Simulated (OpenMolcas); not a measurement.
**[CH3]− (SMILES [CH3-]) at 6 levels**

Wanted: a comparison of 6 runs (B2PLYP/STO-3G, B3LYP/STO-3G, UB3LYP/STO-3G, r2SCAN/STO-3G, CISD/STO-3G, CCSD(T)/STO-3G) of [CH3]−. 

Program for the calculation: OpenMolcas 26.06.

1 further run of the same task is left out (set aside as unsound or not needed).

### 1 The system as given

The species is [CH3]− (4 atoms), meant as a singlet with charge -1. SMILES: `[CH3-]`. The C1–H2 distance was set to 1.433 Å, away from the relaxed value.

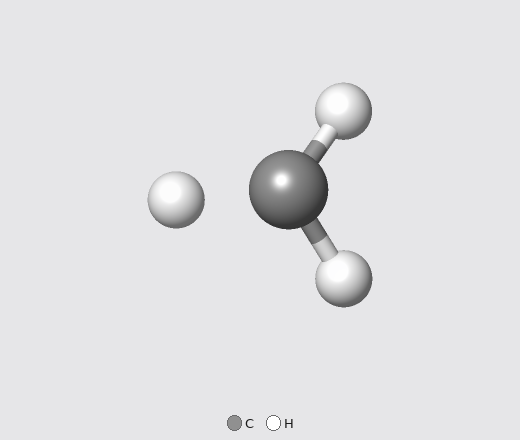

The structure, seen from a chosen angle (carbon grey, hydrogen white).

### 2 A single-point energy at B2PLYP/STO-3G (run 1)

Input file coord.xyz:

```xyz
4

C     -0.242668    -0.448661     0.254787
H      0.142150     0.916260     0.459990
H     -0.863138    -0.375481    -0.706793
H      0.732752    -0.911121    -0.131123
```

Input file calc.inp:

```
* CH3 Kohn-Sham DFT
>>> EXPORT MOLCAS_PRINT=2
&GATEWAY
BASLIB
$CurrDir
COORD
coord.xyz
BASIS
STO-3G
GROUP
NoSym
&SEWARD
GRIDINPUT
Grid=UltraFine
End of Grid
&SCF
CHARGE
-1
KSDFT
B2PLYP_SCF
THRESHOLDS
1e-10 1e-07 1e-07 1e-05
PRORBITALS
1 1
&MBPT2
FROZEN
1
```

The basis set STO-3G is read from a file made from the Basis Set Exchange's data (not shown).

Launch:

```sh
$ export MOLCAS_MEM=1860
$ pymolcas calc.inp > calc.log
```

Log:

```text
--- Start Module: gateway ---
[...]
--- Stop Module: gateway /rc=_RC_ALL_IS_WELL_ ---
[...]
      Basis functions            8
[...]
--- Start Module: scf ---
[...]
       Convergence after  12 Iterations
[...]
::    Total KS-DFT energy                             -39.0029035777
[...]
      Total spin, S                                     0.0000000000
[...]
      Total electronic charge=   10.000000
      Total            charge=   -1.000000
[...]
      Dipole Moment (debye):
      Origin of the operator (angstrom)=   -0.1930   -0.3832    0.1782
                   X=  2.5532E-01               Y= -3.5623E-01               Z= -1.0392E+00           Total=  1.1278E+00
      Center of Charge (angstrom)
[...]
--- Stop Module: scf /rc=_RC_ALL_IS_WELL_ ---
[...]
--- Start Module: mbpt2 ---
[...]
 ###    WARNING: MP2 implementation intended for RHF references only         ###
 ###############################################################################
MBPT2 WARNING: Reference function according to RunFile:KS-DFT
I'll assume you know what you're doing and continue
WARNING!
Default frozen orbitals as non valence orbitals is overwritten by user input.
Default values:   1
[...]
       Reference weight ( Cref**2 )         =        0.95960
::    Total MBPT2 energy                              -39.0709260830
[...]
      Total MBPT2 calculations                           0.03      0.04
--- Stop Module: mbpt2 /rc=_RC_ALL_IS_WELL_ ---
[...]
```

It took 3.6 s on 1 thread of Arm Neoverse V1, shared host; peak memory 0.37 GiB.

### 3 The energy at B3LYP/STO-3G (run 2)

coord.xyz is that of step 2.

Input file calc.input:

```
>>> EXPORT MOLCAS_PRINT=2
&gateway
baslib
$CurrDir
coord
coord.xyz
basis
STO-3G
group
NoSym
&seward
gridinput
Grid=UltraFine
End of Grid
&scf
charge
-1
ksdft
B3LYP
thresholds
1e-10 1e-07 1e-07 1e-05
prorbitals
1 1
```

The basis set STO-3G is read from a file made from the Basis Set Exchange's data (not shown).

Launch:

```sh
$ export MOLCAS_MEM=1860
$ pymolcas calc.input > calc.log
```

Log:

```text
--- Start Module: gateway ---
[...]
--- Stop Module: gateway /rc=_RC_ALL_IS_WELL_ ---
--- Start Module: seward ---
[...]
      Basis functions            8
--- Stop Module: seward /rc=_RC_ALL_IS_WELL_ ---
--- Start Module: scf ---
[...]
       Convergence after  12 Iterations
[...]
::    Total KS-DFT energy                             -39.1202514001
[...]
      Total spin, S                                     0.0000000000
[...]
      Total electronic charge=   10.000000
      Total            charge=   -1.000000
[...]
      Dipole Moment (debye):
      Origin of the operator (angstrom)=   -0.1930   -0.3832    0.1782
                   X=  2.7816E-01               Y= -3.0651E-01               Z= -1.0561E+00           Total=  1.1343E+00
      Center of Charge (angstrom)
[...]
--- Stop Module: scf /rc=_RC_ALL_IS_WELL_ ---
[...]
```

Wall time 3.9 s (1 thread of Arm Neoverse V1, shared host); peak memory 0.37 GiB.

Runs 3 to 4 aren't shown in full; the table further down has their settings and results.

### 4 The energy at CISD/STO-3G (run 5)

coord.xyz is that of step 3.

Input file calc.inp:

```
>>> EXPORT MOLCAS_PRINT=2
&GATEWAY
BasLib=$CurrDir
Coord=coord.xyz
Basis=STO-3G
Group=NoSym
&SEWARD
&SCF
Charge=-1
Thresholds=1e-10 1e-07 1e-07 1e-05
PrOrbitals=1 1
&MOTRA
Frozen=1
&GUGA
Electrons=8
Spin=1
Inactive=4
Active=0
CIAll=1
&CPF
SDCI
```

The basis set STO-3G is read from a file made from the Basis Set Exchange's data (not shown).

Launch:

```sh
$ export MOLCAS_MEM=1860
$ pymolcas calc.inp > calc.log
```

Log:

```text
--- Start Module: gateway ---
[...]
--- Stop Module: gateway /rc=_RC_ALL_IS_WELL_ ---
[...]
      Basis functions            8
[...]
       Convergence after  13 Iterations
[...]
::    Total SCF energy                                -38.7909662208
[...]
      Total spin, S                                     0.0000000000
[...]
      *** WARNING: Default frozen orbitals is overwritten by user input.
      *** Default values:   1
[...]
--- Start Module: guga ---
[...]
--- Stop Module: guga /rc=_RC_ALL_IS_WELL_ ---
--- Start Module: cpf ---
[...]
      Active orbitals                            0       0
[...]
      Spin quantum number                      0.0
[...]
     FINAL CI ENERGY           -38.86465692
     FINAL CORRELATION ENERGY   -0.07369070  REFERENCE ENERGY     -38.79096622
[...]
     REL. CI ENERGY            -38.86465692
[...]
      Total electronic charge=   10.000000
      Total            charge=   -1.000000
[...]
      Dipole Moment (debye):
      Origin of the operator (angstrom)=   -0.1930   -0.3832    0.1782
                   X=  2.7719E-01               Y= -2.5225E-01               Z= -1.0030E+00           Total=  1.0707E+00
      Quadrupole Moment (debye*angstrom):
[...]
--- Stop Module: cpf /rc=_RC_ALL_IS_WELL_ ---
[...]
```

It took 1.8 s on 1 thread of Arm Neoverse V1, shared host; peak memory 0.37 GiB.

### 5 The energy at CCSD(T)/STO-3G (run 6)

coord.xyz is that of step 4.

Input file calc.input:

```
* CH3 CCSD(T)
&GATEWAY
BasLib=$CurrDir
Coord=coord.xyz
Basis=STO-3G
Group=NoSym
&SEWARD
&SCF
Charge=-1
Thresholds=1e-10 1e-07 1e-07 1e-05
PrOrbitals=1 1
&RASSCF
FileOrb=$Project.ScfOrb
Spin=1
Nactel=0 0 0
Inactive=5
Ras2=0
OutOrbitals=Canonical
OrbListing=Nothing
&MOTRA
JobIph
Frozen=1
&CCSDT
CCT
Triples=2
Iterations=80
Accuracy=1e-08
Extrapolation=5 4
```

The basis set STO-3G is read from a file made from the Basis Set Exchange's data (not shown).

Launch:

```sh
$ export MOLCAS_MEM=1860
$ pymolcas calc.input > calc.log
```

Log:

```text
--- Start Module: gateway ---
[...]
--- Stop Module: gateway /rc=_RC_ALL_IS_WELL_ ---
[...]
      Basis functions            8
[...]
       Convergence after  13 Iterations
[...]
::    Total SCF energy                                -38.7909662208
[...]
      Total spin, S                                     0.0000000000
[...]
      Number of active orbitals                  0
[...]
      Spin quantum number                      0.0
[...]
      Active orbitals                            0
[...]
      Number of CSFs                             1
[...]
      Number of root(s) required                 1
[...]
      Convergence after  4 iterations
[...]
      Natural orbitals and occupation numbers for root  1
      ************************************************************************************************************************
      *                                                    Final results                                                     *
      ************************************************************************************************************************
[...]
::    RASSCF root number  1 Total energy:    -38.79096622
[...]
      Total electronic charge=   10.000000
      Total            charge=   -1.000000
[...]
      Dipole Moment (debye):
      Origin of the operator (angstrom)=   -0.1930   -0.3832    0.1782
                   X=  2.1339E-01               Y= -4.4780E-01               Z= -1.0083E+00           Total=  1.1237E+00
      Center of Charge (angstrom)
[...]
--- Start Module: motra ---
[...]
--- Stop Module: motra /rc=_RC_ALL_IS_WELL_ ---
--- Start Module: ccsdt ---
[...]
      Convergence after                    13  Iterations
      Total energy (diff) :     -38.86699112       0.00000000
[...]
 METHOD                       : CCSD+T(CCSD)+<T3(1)WT1> = CCSD(T)
[...]
       CCSD     =       -38.8669911192390
[...]
```

It took 2.2 s on 1 thread of Arm Neoverse V1, shared host; peak memory 0.37 GiB.

### 6 All runs side by side

| run | level | frozen core orbitals | scramble | energy (Eh) | HOMO energy (eV) | LUMO energy (eV) | HOMO–LUMO gap (eV) | wall time |
| --- | --- | --- | --- | --- | --- | --- | --- | --- |
| 1 | B2PLYP/STO-3G | 1 | – | -39.021270 | 6.60 | 19.82 | 13.22 | 3.6 s |
| 2 | B3LYP/STO-3G | – | – | -39.120251 | 8.68 | 17.37 | 8.69 | 3.9 s |
| 3 | UB3LYP/STO-3G | – | 0.25 | -39.120251 | 8.68 | 17.37 | 8.69 | 6 s |
| 4 | r2SCAN/STO-3G | – | – | -39.085884 | 9.78 | 16.66 | 6.88 | 4.2 s |
| 5 | CISD/STO-3G | 1 | – | -38.864657 | 3.72 | 23.42 | 19.69 | 1.8 s |
| 6 | CCSD(T)/STO-3G | 1 | – | -38.867398 | 3.72 | 23.42 | 19.69 | 2.2 s |

### 7 Results

```
                                                    quantity         value
                                         run 6: total energy  -38.86740 Eh
                  run 6: HOMO energy (Hartree–Fock orbitals)       3.72 eV
                  run 6: LUMO energy (Hartree–Fock orbitals)      23.42 eV
run 6: HOMO–LUMO gap (to an unbound level, set by the basis)      19.69 eV
           run 6: correlation energy (1 core orbital frozen)     -76.4 mEh
                                       run 6: (T) correction     -0.41 mEh
```

Over runs 1, 2, 3, 4 the HOMO–LUMO gap runs from 6.88 eV (r2SCAN/STO-3G) to 13.22 eV (B2PLYP/STO-3G). The empty levels of an anion lie above zero and hang on the basis. A double hybrid's value is that of its SCF part. For B2PLYP the log adds the whole second-order term; the table takes 0.27 of it, as the functional is defined. Totals of different functionals can't be ranked against each other. In runs 1, 2, 3, 4, 5, 6 the HOMO lies above zero, so the outermost electron may be held by the basis alone. In runs 1, 2, 3, 4, 5, 6 the basis is minimal, so the values are rough. All runs together took 22 s, the longest 6 s.
